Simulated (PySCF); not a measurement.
# Two runs on C3H6F2O2

System: C3H6F2O2, SMILES COCOC(F)F.
Method of the first run: TDDFT PBE/def2-SVPD, vertical, gas phase, core orbitals frozen in the response (PySCF 2.14.0).

The geometry comes from this level: PBE0-D3(BJ)/def2-SVP. Text and figures count atoms from 1; the logs count them from 0 in places.

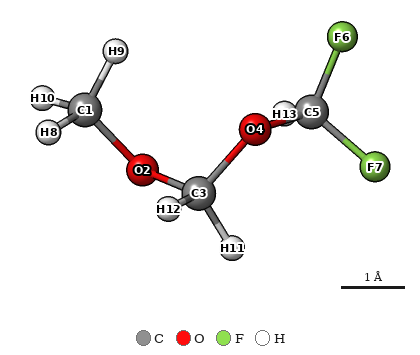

Fig. 1: The input geometry (ball-and-stick view, seen at a tilt; atoms are numbered from 1 in the order of the input). Bond lengths as drawn: C–F 1.33 to 1.35 Å, C–H 1.10 to 1.11 Å and C–O 1.36 to 1.41 Å.

## Input, the first run
```
{"job": {"kind": "uv", "xc": "PBE", "basis": "def2-SVPD", "ip": true}, "charge": 0, "multiplicity": 1}
C     -1.888867    -0.175412    -0.230706
O     -0.688251    -0.668757    -0.772205
C      0.281043    -0.947334     0.163187
O      0.794502     0.214898     0.776828
C      1.565655     0.988376    -0.030612
F      1.630198     2.202475     0.515046
F      2.820669     0.494486    -0.092163
H     -2.330342    -0.895935     0.482570
H     -1.738710     0.784720     0.291035
H     -2.588584    -0.026630    -1.063139
H      1.082428    -1.495175    -0.357939
H     -0.107049    -1.555120     0.999227
H      1.171409     1.057423    -1.060208
```

The first line tells a small driver script what to run in PySCF; the rest is the geometry in Å.

Command:
```bash
OMP_NUM_THREADS=1 python <driver script> task.json out
```

Hardware: 1 CPU thread, shared host.

## Output (the first run)
```
coarse grid: 11328 points
cycle   1  E = -466.9818491988  dE =  9.312e-01  |g| = 9.345e-01  |ddm| = 4.768e+00
cycle   2  E = -466.5632380603  dE =  4.186e-01  |g| = 1.793e+00  |ddm| = 2.578e+00
cycle   3  E = -467.1352902750  dE = -5.721e-01  |g| = 1.170e-01  |ddm| = 1.805e+00
cycle   4  E = -467.1366447510  dE = -1.354e-03  |g| = 8.800e-02  |ddm| = 1.736e-01
cycle   5  E = -467.1379663740  dE = -1.322e-03  |g| = 1.635e-02  |ddm| = 8.091e-02
cycle   6  E = -467.1380066485  dE = -4.027e-05  |g| = 7.513e-03  |ddm| = 2.256e-02
cycle   7  E = -467.1380175878  dE = -1.094e-05  |g| = 1.470e-03  |ddm| = 7.080e-03
cycle   8  E = -467.1380179580  dE = -3.702e-07  |g| = 4.688e-04  |ddm| = 1.653e-03
final grid: 111480 points
cycle   9  E = -467.2357247729  dE = -3.021e-05  |g| = 1.886e-02  |ddm| = 1.223e-01
cycle  10  E = -467.2355803635  dE =  1.444e-04  |g| = 3.388e-02  |ddm| = 4.676e-02
cycle  11  E = -467.2357916686  dE = -2.113e-04  |g| = 2.355e-03  |ddm| = 3.008e-02
cycle  12  E = -467.2357929703  dE = -1.302e-06  |g| = 3.915e-04  |ddm| = 2.637e-03
cycle  13  E = -467.2357929934  dE = -2.317e-08  |g| = 1.922e-04  |ddm| = 5.056e-04
cycle  14  E = -467.2357929995  dE = -6.044e-09  |g| = 4.053e-05  |ddm| = 1.762e-04
cycle  15  E = -467.2357929997  dE = -2.516e-10  |g| = 1.969e-05  |ddm| = 5.404e-05
converged SCF energy = -467.2357929997

Static polarisability (au): isotropic 52.574, principal 46.391 51.060 60.271

Singlet excitations
state   eV       nm        f      main configurations
  1   6.9335    178.8   0.00642   H->L 1.00
  2   7.5645    163.9   0.01553   H->L+1 0.86, H->L+2 0.13
  3   7.5849    163.5   0.03141   H->L+2 0.84, H->L+1 0.13
  4   7.6574    161.9   0.02956   H-1->L 0.96
  5   7.8974    157.0   0.00490   H-2->L 0.99
  6   7.9637    155.7   0.01603   H->L+3 0.98
  7   8.2596    150.1   0.00405   H->L+4 0.88
  8   8.2792    149.8   0.00993   H-1->L+1 0.96
  9   8.3259    148.9   0.00262   H-1->L+2 0.95
 10   8.5022    145.8   0.00240   H->L+5 0.58, H-2->L+1 0.35

Triplet excitations (Tamm-Dancoff, eV): 6.8040 7.4096 7.4960 7.5681
Vertical ionisation energy (delta-SCF) = 10.8859 eV
```

For the second run the input was changed thus:
```diff
-"xc": "PBE"
+"xc": "LDA"
```

What does this change do to the results?

The total energies belong to different methods, so their difference says nothing on which is more stable or more accurate. The HOMO goes from −6.99 to −7.13 eV. The LUMO goes from −0.09 to −0.17 eV. The dipole moment goes from 2.58 to 2.66 D. The lowest excitation goes from 6.93 to 7.00 eV. The strongest computed line goes from 7.58 to 7.68 eV (the strongest in each run, whichever transition that is). The functional changes from PBE to LDA. The number of SCF iterations is the same.

## Output (the second run)
```
coarse grid: 11328 points
cycle   1  E = -464.1206207890  dE =  9.198e-01  |g| = 9.069e-01  |ddm| = 4.809e+00
cycle   2  E = -463.6980116363  dE =  4.226e-01  |g| = 1.786e+00  |ddm| = 2.532e+00
cycle   3  E = -464.2672158721  dE = -5.692e-01  |g| = 1.236e-01  |ddm| = 1.721e+00
cycle   4  E = -464.2687528879  dE = -1.537e-03  |g| = 9.197e-02  |ddm| = 1.836e-01
cycle   5  E = -464.2701698603  dE = -1.417e-03  |g| = 1.677e-02  |ddm| = 8.237e-02
cycle   6  E = -464.2702105291  dE = -4.067e-05  |g| = 8.057e-03  |ddm| = 2.314e-02
cycle   7  E = -464.2702231560  dE = -1.263e-05  |g| = 1.626e-03  |ddm| = 7.517e-03
cycle   8  E = -464.2702236024  dE = -4.464e-07  |g| = 5.409e-04  |ddm| = 1.763e-03
final grid: 111480 points
cycle   9  E = -464.3343337063  dE = -5.884e-05  |g| = 4.121e-03  |ddm| = 9.350e-02
cycle  10  E = -464.3343279347  dE =  5.772e-06  |g| = 6.605e-03  |ddm| = 1.047e-02
cycle  11  E = -464.3343377220  dE = -9.787e-06  |g| = 7.636e-04  |ddm| = 6.261e-03
cycle  12  E = -464.3343378070  dE = -8.497e-08  |g| = 3.142e-04  |ddm| = 8.310e-04
cycle  13  E = -464.3343378232  dE = -1.622e-08  |g| = 8.923e-05  |ddm| = 3.277e-04
cycle  14  E = -464.3343378245  dE = -1.316e-09  |g| = 3.540e-05  |ddm| = 1.031e-04
cycle  15  E = -464.3343378247  dE = -2.099e-10  |g| = 7.745e-06  |ddm| = 3.508e-05
converged SCF energy = -464.3343378247

Static polarisability (au): isotropic 52.997, principal 46.744 51.435 60.811

Singlet excitations
state   eV       nm        f      main configurations
  1   7.0022    177.1   0.00713   H->L 0.99
  2   7.6403    162.3   0.01484   H->L+1 0.89, H->L+2 0.09
  3   7.6760    161.5   0.03850   H->L+2 0.88, H->L+1 0.09
  4   7.7522    159.9   0.03020   H-1->L 0.97
  5   7.9539    155.9   0.00595   H-2->L 0.99
  6   8.0616    153.8   0.01596   H->L+3 0.97
  7   8.3136    149.1   0.00860   H->L+4 0.86, H->L+5 0.11
  8   8.3909    147.8   0.00759   H-1->L+1 0.99
  9   8.4464    146.8   0.00423   H-1->L+2 0.87, H->L+5 0.11
 10   8.4689    146.4   0.00682   H->L+5 0.77, H-1->L+2 0.11, H->L+4 0.10

Triplet excitations (Tamm-Dancoff, eV): 6.8793 7.5066 7.6024 7.6614
Vertical ionisation energy (delta-SCF) = 11.0487 eV
```

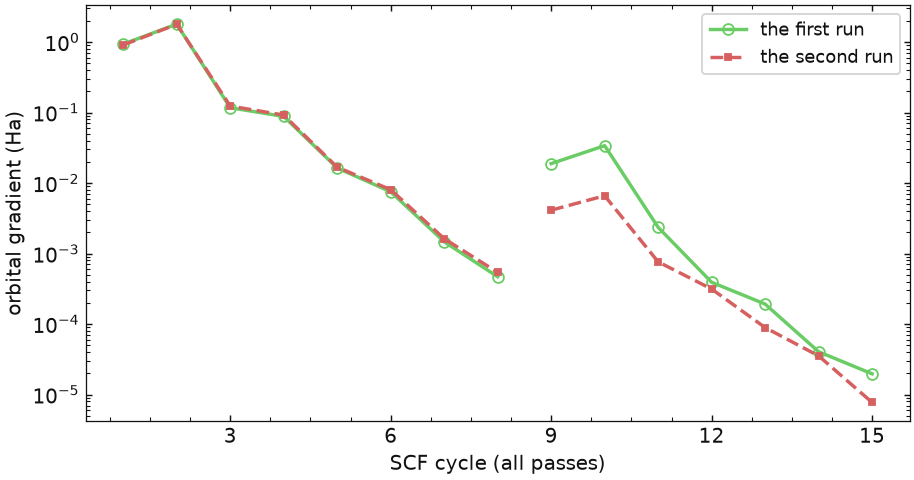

Fig. 2: Convergence of the two runs: orbital gradient against the SCF cycle. A break in a curve parts two SCF passes (coarse and final grid). The first run takes 15 cycles in all, and the second run takes 15.

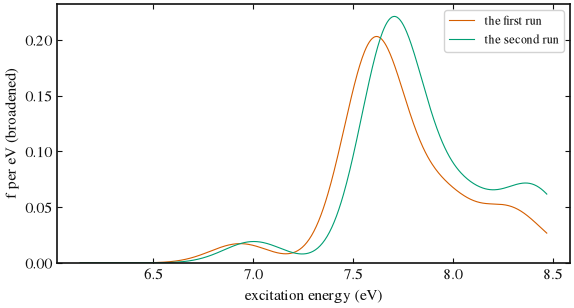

Fig. 3: Absorption of the two runs from their computed states, each broadened by a Gaussian of 0.35 eV full width; the range ends where the shorter list of states ends.

## The two runs side by side

| quantity | the first run | the second run |
| --- | --- | --- |
| outcome | converged | converged |
| total energy (hartree) | −467.235793 | −464.334338 |
| HOMO (eV) | −6.99 | −7.13 |
| LUMO (eV) | −0.09 | −0.17 |
| dipole moment (D) | 2.58 | 2.66 |
| lowest excitation (eV) | 6.93 | 7.00 |
| SCF iterations | 15 | 15 |
| strongest computed line (eV) | 7.58 | 7.68 |
| basis functions | 200 | 200 |
| wall time (shared host) | 2.9 min | 2.5 min |

Hardware used for the timed runs behind this: one thread of Arm Neoverse V2. The machines were shared with other jobs.
